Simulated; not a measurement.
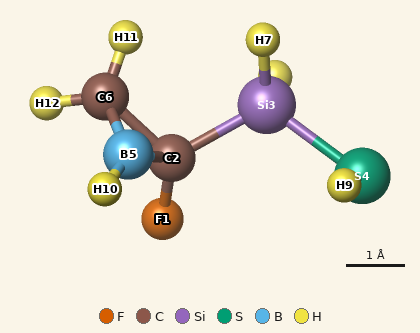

Fig. 1: The structure as given in the input (ball-and-stick view, seen at a tilt; atoms are numbered from 1 in the order of the input).

# C₂H₆BFSSi: molecular dynamics (part 1 of 4)

C₂H₆BFSSi, computed with UKS LDA/STO-3G.

It belongs to a series of runs on one base structure; here: dynamics from the start. Figures and captions count atoms from 1; the log counts them from 0 in places.

## The input
```yaml
crystal:
  periodic: [false, false, false]
  atoms:
    - { symbol: F, position_ang: [-1.738085, 0.096186, -1.100683] }
    - { symbol: C, position_ang: [-0.464559, 0.159051, -0.546786] }
    - { symbol: Si, position_ang: [-0.203843, -0.964085, 0.971892] }
    - { symbol: S, position_ang: [-1.485976, -0.477282, 2.574956] }
    - { symbol: B, position_ang: [0.426979, 1.38522, -0.723222] }
    - { symbol: C, position_ang: [0.855592, 0.115509, -1.445818] }
    - { symbol: H, position_ang: [1.201694, -0.857091, 1.331954] }
    - { symbol: H, position_ang: [-0.49941, -2.337565, 0.605365] }
    - { symbol: H, position_ang: [-0.900695, 0.737116, 2.786448] }
    - { symbol: H, position_ang: [0.473982, 2.552779, -0.781413] }
    - { symbol: H, position_ang: [1.581969, -0.626105, -1.090529] }
    - { symbol: H, position_ang: [0.829251, 0.161068, -2.548165] }
magnetization:
  spin_polarized: true
basis:
  gaussian: { orbitals: STO-3G }
hamiltonian:
  xc: lda
md:
  timestep: 1.0
  n_steps: 266
  ensemble: nvt_langevin
  temperature: 300.0
  initial_velocities: maxwell_boltzmann
  seed: 14872
  friction: 0.001
```

Run as:
```bash
dft run input.yaml --threads 2 --pin off --max-ram 3072MiB --backend cpu --events-out ev --progress --plain --runs-dir out
```

## The program's output
```
Engine: dft, aarch64-unknown-linux-gnu
Functional definition: SPW92
  exchange = slater_x
  correlation = pw_c
616 factors; integrals over basis functions are off by at most 1.5e-5 eV
mean field evaluation 1: about -23873.4728 eV, gradient 1.4e1 eV
mean field evaluation 2: about -23872.7289 eV, gradient 1.7e1 eV
mean field evaluation 4: about -23874.7936 eV, gradient 1.1e0 eV
mean field evaluation 8: about -23874.6759 eV, gradient 5.3e-2 eV
mean field -23874.67592246 eV, -877.3781573139 hartree, gradient 1.5e-5 eV, S^2 0.000000; 0 other end points of the search recorded, 0 dependent functions left out
the calculation of the forces begins
reference -23874.67594421 eV, -877.3781581133 hartree; 31, 31 occupied and 13, 13 virtual orbitals, 616 factors
md step     0: t =     0.00 fs  T =   275.0 K  F+E_penalty+E_count = -23874.67592246 eV  E_kin = 0.426558 eV  (25 SCF iters)
these checks for a lower state are left out or cut short: starts, cluster_reference, orbital_swaps, neighbouring_geometries, increment
616 factors; integrals over basis functions are off by at most 1.4e-5 eV
mean field evaluation 16: about -23874.7584 eV, gradient 9.3e-1 eV
mean field -23874.63846111 eV, -877.3767806346 hartree, gradient 1.7e-5 eV, S^2 0.000000; 0 other end points of the search recorded, 0 dependent functions left out
the calculation of the forces begins
reference -23874.63848290 eV, -877.3767814353 hartree; 31, 31 occupied and 13, 13 virtual orbitals, 616 factors
md step     1: t =     1.00 fs  T =   257.6 K  F+E_penalty+E_count = -23874.63846111 eV  E_kin = 0.399599 eV  (27 SCF iters)
[... from here on the SCF iterations and repeated set-up lines of each step are left out, up to the last step ...]
md step     2: t =     2.00 fs  T =   212.2 K  F+E_penalty+E_count = -23874.56975346 eV  E_kin = 0.329169 eV  (27 SCF iters)
md step     3: t =     3.00 fs  T =   194.3 K  F+E_penalty+E_count = -23874.53857698 eV  E_kin = 0.301317 eV  (27 SCF iters)
md step     4: t =     4.00 fs  T =   203.9 K  F+E_penalty+E_count = -23874.55092612 eV  E_kin = 0.316321 eV  (27 SCF iters)
md step     5: t =     5.00 fs  T =   211.0 K  F+E_penalty+E_count = -23874.56562813 eV  E_kin = 0.327319 eV  (27 SCF iters)
md step     6: t =     6.00 fs  T =   206.1 K  F+E_penalty+E_count = -23874.55023377 eV  E_kin = 0.319635 eV  (27 SCF iters)
md step     7: t =     7.00 fs  T =   177.8 K  F+E_penalty+E_count = -23874.50407262 eV  E_kin = 0.275721 eV  (27 SCF iters)
md step     8: t =     8.00 fs  T =   145.9 K  F+E_penalty+E_count = -23874.46237311 eV  E_kin = 0.226244 eV  (27 SCF iters)
md step     9: t =     9.00 fs  T =   149.1 K  F+E_penalty+E_count = -23874.46881796 eV  E_kin = 0.231344 eV  (27 SCF iters)
md step    10: t =    10.00 fs  T =   173.4 K  F+E_penalty+E_count = -23874.50943794 eV  E_kin = 0.268917 eV  (27 SCF iters)
md step    11: t =    11.00 fs  T =   185.8 K  F+E_penalty+E_count = -23874.53008131 eV  E_kin = 0.288272 eV  (27 SCF iters)
md step    12: t =    12.00 fs  T =   177.1 K  F+E_penalty+E_count = -23874.51941190 eV  E_kin = 0.274704 eV  (27 SCF iters)
md step    13: t =    13.00 fs  T =   172.8 K  F+E_penalty+E_count = -23874.50536946 eV  E_kin = 0.268051 eV  (27 SCF iters)
md step    14: t =    14.00 fs  T =   169.0 K  F+E_penalty+E_count = -23874.50148060 eV  E_kin = 0.262106 eV  (27 SCF iters)
md step    15: t =    15.00 fs  T =   171.5 K  F+E_penalty+E_count = -23874.50857415 eV  E_kin = 0.266044 eV  (27 SCF iters)
md step    16: t =    16.00 fs  T =   180.4 K  F+E_penalty+E_count = -23874.52620197 eV  E_kin = 0.279816 eV  (27 SCF iters)
md step    17: t =    17.00 fs  T =   193.8 K  F+E_penalty+E_count = -23874.54323531 eV  E_kin = 0.300657 eV  (27 SCF iters)
md step    18: t =    18.00 fs  T =   191.0 K  F+E_penalty+E_count = -23874.53688747 eV  E_kin = 0.296284 eV  (26 SCF iters)
md step    19: t =    19.00 fs  T =   176.3 K  F+E_penalty+E_count = -23874.50748859 eV  E_kin = 0.273467 eV  (26 SCF iters)
md step    20: t =    20.00 fs  T =   163.3 K  F+E_penalty+E_count = -23874.48981272 eV  E_kin = 0.253348 eV  (26 SCF iters)
md step    21: t =    21.00 fs  T =   177.1 K  F+E_penalty+E_count = -23874.50883049 eV  E_kin = 0.274774 eV  (26 SCF iters)
md step    22: t =    22.00 fs  T =   196.5 K  F+E_penalty+E_count = -23874.53951807 eV  E_kin = 0.304841 eV  (26 SCF iters)
md step    23: t =    23.00 fs  T =   198.5 K  F+E_penalty+E_count = -23874.54359439 eV  E_kin = 0.307950 eV  (26 SCF iters)
md step    24: t =    24.00 fs  T =   177.2 K  F+E_penalty+E_count = -23874.51046576 eV  E_kin = 0.274843 eV  (26 SCF iters)
md step    25: t =    25.00 fs  T =   152.4 K  F+E_penalty+E_count = -23874.46484409 eV  E_kin = 0.236395 eV  (26 SCF iters)
md step    26: t =    26.00 fs  T =   142.1 K  F+E_penalty+E_count = -23874.44385267 eV  E_kin = 0.220416 eV  (26 SCF iters)
md step    27: t =    27.00 fs  T =   155.1 K  F+E_penalty+E_count = -23874.46692987 eV  E_kin = 0.240584 eV  (26 SCF iters)
md step    28: t =    28.00 fs  T =   179.1 K  F+E_penalty+E_count = -23874.50983963 eV  E_kin = 0.277793 eV  (26 SCF iters)
md step    29: t =    29.00 fs  T =   179.7 K  F+E_penalty+E_count = -23874.51660661 eV  E_kin = 0.278728 eV  (26 SCF iters)
md step    30: t =    30.00 fs  T =   144.5 K  F+E_penalty+E_count = -23874.46705759 eV  E_kin = 0.224118 eV  (26 SCF iters)
md step    31: t =    31.00 fs  T =   116.7 K  F+E_penalty+E_count = -23874.42351537 eV  E_kin = 0.180974 eV  (26 SCF iters)
md step    32: t =    32.00 fs  T =   131.8 K  F+E_penalty+E_count = -23874.44615377 eV  E_kin = 0.204363 eV  (26 SCF iters)
md step    33: t =    33.00 fs  T =   167.3 K  F+E_penalty+E_count = -23874.49895180 eV  E_kin = 0.259466 eV  (26 SCF iters)
md step    34: t =    34.00 fs  T =   178.4 K  F+E_penalty+E_count = -23874.51116109 eV  E_kin = 0.276659 eV  (26 SCF iters)
md step    35: t =    35.00 fs  T =   159.5 K  F+E_penalty+E_count = -23874.47165459 eV  E_kin = 0.247458 eV  (26 SCF iters)
md step    36: t =    36.00 fs  T =   132.1 K  F+E_penalty+E_count = -23874.42497464 eV  E_kin = 0.204827 eV  (26 SCF iters)
md step    37: t =    37.00 fs  T =   128.5 K  F+E_penalty+E_count = -23874.41601112 eV  E_kin = 0.199369 eV  (26 SCF iters)
md step    38: t =    38.00 fs  T =   145.9 K  F+E_penalty+E_count = -23874.44466092 eV  E_kin = 0.226265 eV  (36 SCF iters)
md step    39: t =    39.00 fs  T =   161.1 K  F+E_penalty+E_count = -23874.47154326 eV  E_kin = 0.249879 eV  (26 SCF iters)
md step    40: t =    40.00 fs  T =   155.4 K  F+E_penalty+E_count = -23874.46432929 eV  E_kin = 0.241096 eV  (26 SCF iters)
md step    41: t =    41.00 fs  T =   129.5 K  F+E_penalty+E_count = -23874.42807955 eV  E_kin = 0.200804 eV  (26 SCF iters)
md step    42: t =    42.00 fs  T =   113.1 K  F+E_penalty+E_count = -23874.39801168 eV  E_kin = 0.175427 eV  (26 SCF iters)
md step    43: t =    43.00 fs  T =   123.3 K  F+E_penalty+E_count = -23874.40816481 eV  E_kin = 0.191190 eV  (26 SCF iters)
md step    44: t =    44.00 fs  T =   147.0 K  F+E_penalty+E_count = -23874.44654227 eV  E_kin = 0.227984 eV  (26 SCF iters)
md step    45: t =    45.00 fs  T =   155.4 K  F+E_penalty+E_count = -23874.46758495 eV  E_kin = 0.241121 eV  (26 SCF iters)
md step    46: t =    46.00 fs  T =   147.8 K  F+E_penalty+E_count = -23874.45860101 eV  E_kin = 0.229242 eV  (26 SCF iters)
md step    47: t =    47.00 fs  T =   140.3 K  F+E_penalty+E_count = -23874.44335057 eV  E_kin = 0.217691 eV  (26 SCF iters)
md step    48: t =    48.00 fs  T =   133.2 K  F+E_penalty+E_count = -23874.44130477 eV  E_kin = 0.206663 eV  (26 SCF iters)
md step    49: t =    49.00 fs  T =   141.8 K  F+E_penalty+E_count = -23874.45659171 eV  E_kin = 0.219876 eV  (26 SCF iters)
md step    50: t =    50.00 fs  T =   170.6 K  F+E_penalty+E_count = -23874.48670581 eV  E_kin = 0.264681 eV  (26 SCF iters)
md step    51: t =    51.00 fs  T =   189.1 K  F+E_penalty+E_count = -23874.51709660 eV  E_kin = 0.293376 eV  (26 SCF iters)
md step    52: t =    52.00 fs  T =   188.6 K  F+E_penalty+E_count = -23874.51618676 eV  E_kin = 0.292516 eV  (26 SCF iters)
md step    53: t =    53.00 fs  T =   167.7 K  F+E_penalty+E_count = -23874.47505192 eV  E_kin = 0.260101 eV  (26 SCF iters)
md step    54: t =    54.00 fs  T =   149.0 K  F+E_penalty+E_count = -23874.44387688 eV  E_kin = 0.231084 eV  (26 SCF iters)
md step    55: t =    55.00 fs  T =   161.7 K  F+E_penalty+E_count = -23874.46571631 eV  E_kin = 0.250768 eV  (26 SCF iters)
md step    56: t =    56.00 fs  T =   190.5 K  F+E_penalty+E_count = -23874.50690231 eV  E_kin = 0.295446 eV  (26 SCF iters)
md step    57: t =    57.00 fs  T =   196.5 K  F+E_penalty+E_count = -23874.51360079 eV  E_kin = 0.304790 eV  (26 SCF iters)
md step    58: t =    58.00 fs  T =   175.7 K  F+E_penalty+E_count = -23874.47854792 eV  E_kin = 0.272530 eV  (26 SCF iters)
md step    59: t =    59.00 fs  T =   151.7 K  F+E_penalty+E_count = -23874.43211133 eV  E_kin = 0.235348 eV  (26 SCF iters)
md step    60: t =    60.00 fs  T =   140.8 K  F+E_penalty+E_count = -23874.41553890 eV  E_kin = 0.218439 eV  (26 SCF iters)
md step    61: t =    61.00 fs  T =   164.6 K  F+E_penalty+E_count = -23874.44746627 eV  E_kin = 0.255253 eV  (26 SCF iters)
md step    62: t =    62.00 fs  T =   191.5 K  F+E_penalty+E_count = -23874.49124217 eV  E_kin = 0.297089 eV  (26 SCF iters)
md step    63: t =    63.00 fs  T =   192.1 K  F+E_penalty+E_count = -23874.48697482 eV  E_kin = 0.297953 eV  (26 SCF iters)
md step    64: t =    64.00 fs  T =   156.7 K  F+E_penalty+E_count = -23874.42357981 eV  E_kin = 0.243054 eV  (26 SCF iters)
md step    65: t =    65.00 fs  T =   126.9 K  F+E_penalty+E_count = -23874.36843012 eV  E_kin = 0.196786 eV  (26 SCF iters)
md step    66: t =    66.00 fs  T =   134.8 K  F+E_penalty+E_count = -23874.38737483 eV  E_kin = 0.209125 eV  (26 SCF iters)
md step    67: t =    67.00 fs  T =   162.1 K  F+E_penalty+E_count = -23874.44394276 eV  E_kin = 0.251443 eV  (26 SCF iters)
md step    68: t =    68.00 fs  T =   173.1 K  F+E_penalty+E_count = -23874.45916116 eV  E_kin = 0.268492 eV  (27 SCF iters)
md step    69: t =    69.00 fs  T =   146.3 K  F+E_penalty+E_count = -23874.41441271 eV  E_kin = 0.226852 eV  (27 SCF iters)
md step    70: t =    70.00 fs  T =   116.8 K  F+E_penalty+E_count = -23874.36065582 eV  E_kin = 0.181153 eV  (27 SCF iters)
md step    71: t =    71.00 fs  T =   111.2 K  F+E_penalty+E_count = -23874.35127813 eV  E_kin = 0.172469 eV  (27 SCF iters)
md step    72: t =    72.00 fs  T =   131.9 K  F+E_penalty+E_count = -23874.38526284 eV  E_kin = 0.204602 eV  (27 SCF iters)
md step    73: t =    73.00 fs  T =   160.9 K  F+E_penalty+E_count = -23874.43220258 eV  E_kin = 0.249636 eV  (28 SCF iters)
md step    74: t =    74.00 fs  T =   171.1 K  F+E_penalty+E_count = -23874.45450433 eV  E_kin = 0.265414 eV  (28 SCF iters)
md step    75: t =    75.00 fs  T =   147.6 K  F+E_penalty+E_count = -23874.42396814 eV  E_kin = 0.228913 eV  (28 SCF iters)
md step    76: t =    76.00 fs  T =   115.4 K  F+E_penalty+E_count = -23874.36874274 eV  E_kin = 0.179073 eV  (28 SCF iters)
md step    77: t =    77.00 fs  T =   115.7 K  F+E_penalty+E_count = -23874.36171704 eV  E_kin = 0.179526 eV  (27 SCF iters)
md step    78: t =    78.00 fs  T =   146.2 K  F+E_penalty+E_count = -23874.40697438 eV  E_kin = 0.226722 eV  (27 SCF iters)
md step    79: t =    79.00 fs  T =   169.0 K  F+E_penalty+E_count = -23874.43918163 eV  E_kin = 0.262140 eV  (27 SCF iters)
md step    80: t =    80.00 fs  T =   165.6 K  F+E_penalty+E_count = -23874.42578219 eV  E_kin = 0.256932 eV  (27 SCF iters)
md step    81: t =    81.00 fs  T =   136.8 K  F+E_penalty+E_count = -23874.37974822 eV  E_kin = 0.212145 eV  (27 SCF iters)
md step    82: t =    82.00 fs  T =   106.8 K  F+E_penalty+E_count = -23874.33356725 eV  E_kin = 0.165714 eV  (27 SCF iters)
md step    83: t =    83.00 fs  T =   105.0 K  F+E_penalty+E_count = -23874.33076058 eV  E_kin = 0.162799 eV  (27 SCF iters)
md step    84: t =    84.00 fs  T =   130.1 K  F+E_penalty+E_count = -23874.37745195 eV  E_kin = 0.201814 eV  (27 SCF iters)
md step    85: t =    85.00 fs  T =   159.2 K  F+E_penalty+E_count = -23874.42455294 eV  E_kin = 0.246895 eV  (27 SCF iters)
md step    86: t =    86.00 fs  T =   158.1 K  F+E_penalty+E_count = -23874.41448119 eV  E_kin = 0.245245 eV  (25 SCF iters)
md step    87: t =    87.00 fs  T =   116.1 K  F+E_penalty+E_count = -23874.35025983 eV  E_kin = 0.180079 eV  (26 SCF iters)
md step    88: t =    88.00 fs  T =    96.9 K  F+E_penalty+E_count = -23874.31366349 eV  E_kin = 0.150279 eV  (27 SCF iters)
md step    89: t =    89.00 fs  T =   128.1 K  F+E_penalty+E_count = -23874.35830622 eV  E_kin = 0.198654 eV  (27 SCF iters)
md step    90: t =    90.00 fs  T =   166.5 K  F+E_penalty+E_count = -23874.42141104 eV  E_kin = 0.258270 eV  (26 SCF iters)
md step    91: t =    91.00 fs  T =   166.8 K  F+E_penalty+E_count = -23874.41846119 eV  E_kin = 0.258656 eV  (26 SCF iters)
md step    92: t =    92.00 fs  T =   135.3 K  F+E_penalty+E_count = -23874.35915666 eV  E_kin = 0.209821 eV  (27 SCF iters)
md step    93: t =    93.00 fs  T =   110.9 K  F+E_penalty+E_count = -23874.31734652 eV  E_kin = 0.172080 eV  (27 SCF iters)
md step    94: t =    94.00 fs  T =   119.7 K  F+E_penalty+E_count = -23874.33172835 eV  E_kin = 0.185667 eV  (27 SCF iters)
md step    95: t =    95.00 fs  T =   152.2 K  F+E_penalty+E_count = -23874.38036927 eV  E_kin = 0.236131 eV  (27 SCF iters)
md step    96: t =    96.00 fs  T =   169.7 K  F+E_penalty+E_count = -23874.41481965 eV  E_kin = 0.263223 eV  (27 SCF iters)
md step    97: t =    97.00 fs  T =   159.6 K  F+E_penalty+E_count = -23874.40156061 eV  E_kin = 0.247579 eV  (27 SCF iters)
md step    98: t =    98.00 fs  T =   123.5 K  F+E_penalty+E_count = -23874.34780040 eV  E_kin = 0.191614 eV  (28 SCF iters)
md step    99: t =    99.00 fs  T =   105.4 K  F+E_penalty+E_count = -23874.32123471 eV  E_kin = 0.163420 eV  (28 SCF iters)
md step   100: t =   100.00 fs  T =   123.5 K  F+E_penalty+E_count = -23874.36207970 eV  E_kin = 0.191594 eV  (27 SCF iters)
md step   101: t =   101.00 fs  T =   152.2 K  F+E_penalty+E_count = -23874.41275700 eV  E_kin = 0.236044 eV  (27 SCF iters)
md step   102: t =   102.00 fs  T =   156.0 K  F+E_penalty+E_count = -23874.41860931 eV  E_kin = 0.241974 eV  (27 SCF iters)
md step   103: t =   103.00 fs  T =   142.1 K  F+E_penalty+E_count = -23874.39226228 eV  E_kin = 0.220418 eV  (27 SCF iters)
md step   104: t =   104.00 fs  T =   125.0 K  F+E_penalty+E_count = -23874.36554105 eV  E_kin = 0.193874 eV  (27 SCF iters)
md step   105: t =   105.00 fs  T =   122.5 K  F+E_penalty+E_count = -23874.35490280 eV  E_kin = 0.189949 eV  (26 SCF iters)
md step   106: t =   106.00 fs  T =   124.7 K  F+E_penalty+E_count = -23874.36610455 eV  E_kin = 0.193430 eV  (27 SCF iters)
md step   107: t =   107.00 fs  T =   143.2 K  F+E_penalty+E_count = -23874.39719525 eV  E_kin = 0.222139 eV  (27 SCF iters)
md step   108: t =   108.00 fs  T =   159.1 K  F+E_penalty+E_count = -23874.42194530 eV  E_kin = 0.246770 eV  (25 SCF iters)
md step   109: t =   109.00 fs  T =   149.4 K  F+E_penalty+E_count = -23874.40257877 eV  E_kin = 0.231734 eV  (26 SCF iters)
md step   110: t =   110.00 fs  T =   111.3 K  F+E_penalty+E_count = -23874.34586180 eV  E_kin = 0.172656 eV  (26 SCF iters)
md step   111: t =   111.00 fs  T =    99.7 K  F+E_penalty+E_count = -23874.32340855 eV  E_kin = 0.154709 eV  (26 SCF iters)
md step   112: t =   112.00 fs  T =   128.9 K  F+E_penalty+E_count = -23874.36657372 eV  E_kin = 0.199879 eV  (27 SCF iters)
md step   113: t =   113.00 fs  T =   160.0 K  F+E_penalty+E_count = -23874.41638434 eV  E_kin = 0.248119 eV  (27 SCF iters)
md step   114: t =   114.00 fs  T =   151.3 K  F+E_penalty+E_count = -23874.40871006 eV  E_kin = 0.234740 eV  (27 SCF iters)
md step   115: t =   115.00 fs  T =   114.6 K  F+E_penalty+E_count = -23874.35684628 eV  E_kin = 0.177789 eV  (27 SCF iters)
md step   116: t =   116.00 fs  T =    95.1 K  F+E_penalty+E_count = -23874.32124387 eV  E_kin = 0.147466 eV  (27 SCF iters)
md step   117: t =   117.00 fs  T =   111.9 K  F+E_penalty+E_count = -23874.34296428 eV  E_kin = 0.173632 eV  (27 SCF iters)
md step   118: t =   118.00 fs  T =   154.1 K  F+E_penalty+E_count = -23874.41441958 eV  E_kin = 0.239061 eV  (27 SCF iters)
md step   119: t =   119.00 fs  T =   194.3 K  F+E_penalty+E_count = -23874.47317578 eV  E_kin = 0.301394 eV  (27 SCF iters)
md step   120: t =   120.00 fs  T =   182.2 K  F+E_penalty+E_count = -23874.44719829 eV  E_kin = 0.282614 eV  (27 SCF iters)
md step   121: t =   121.00 fs  T =   137.3 K  F+E_penalty+E_count = -23874.36750207 eV  E_kin = 0.212952 eV  (27 SCF iters)
md step   122: t =   122.00 fs  T =   134.0 K  F+E_penalty+E_count = -23874.35956204 eV  E_kin = 0.207834 eV  (27 SCF iters)
md step   123: t =   123.00 fs  T =   181.1 K  F+E_penalty+E_count = -23874.43773857 eV  E_kin = 0.280843 eV  (27 SCF iters)
md step   124: t =   124.00 fs  T =   204.7 K  F+E_penalty+E_count = -23874.48133123 eV  E_kin = 0.317503 eV  (27 SCF iters)
md step   125: t =   125.00 fs  T =   181.4 K  F+E_penalty+E_count = -23874.43798493 eV  E_kin = 0.281336 eV  (26 SCF iters)
md step   126: t =   126.00 fs  T =   134.0 K  F+E_penalty+E_count = -23874.36854709 eV  E_kin = 0.207906 eV  (27 SCF iters)
md step   127: t =   127.00 fs  T =   125.5 K  F+E_penalty+E_count = -23874.34626802 eV  E_kin = 0.194629 eV  (27 SCF iters)
md step   128: t =   128.00 fs  T =   149.0 K  F+E_penalty+E_count = -23874.38269814 eV  E_kin = 0.231081 eV  (27 SCF iters)
md step   129: t =   129.00 fs  T =   178.8 K  F+E_penalty+E_count = -23874.43241148 eV  E_kin = 0.277308 eV  (27 SCF iters)
md step   130: t =   130.00 fs  T =   183.5 K  F+E_penalty+E_count = -23874.44135025 eV  E_kin = 0.284693 eV  (26 SCF iters)
md step   131: t =   131.00 fs  T =   172.4 K  F+E_penalty+E_count = -23874.41553678 eV  E_kin = 0.267429 eV  (26 SCF iters)
md step   132: t =   132.00 fs  T =   163.1 K  F+E_penalty+E_count = -23874.39750198 eV  E_kin = 0.252992 eV  (27 SCF iters)
md step   133: t =   133.00 fs  T =   168.8 K  F+E_penalty+E_count = -23874.40569252 eV  E_kin = 0.261873 eV  (27 SCF iters)
md step   134: t =   134.00 fs  T =   186.2 K  F+E_penalty+E_count = -23874.43715152 eV  E_kin = 0.288875 eV  (27 SCF iters)
md step   135: t =   135.00 fs  T =   203.8 K  F+E_penalty+E_count = -23874.45740200 eV  E_kin = 0.316123 eV  (27 SCF iters)
md step   136: t =   136.00 fs  T =   191.8 K  F+E_penalty+E_count = -23874.44813053 eV  E_kin = 0.297429 eV  (27 SCF iters)
md step   137: t =   137.00 fs  T =   182.8 K  F+E_penalty+E_count = -23874.42968951 eV  E_kin = 0.283511 eV  (27 SCF iters)
md step   138: t =   138.00 fs  T =   179.7 K  F+E_penalty+E_count = -23874.41974901 eV  E_kin = 0.278662 eV  (27 SCF iters)
```

The LDA/STO-3G dynamics run behind this (12 atoms in its input) took 10 min of wall time on 2 threads of Arm Neoverse N1, with a peak memory of 0.11 GiB. The host was shared, so the time is rough. The program was a development build.
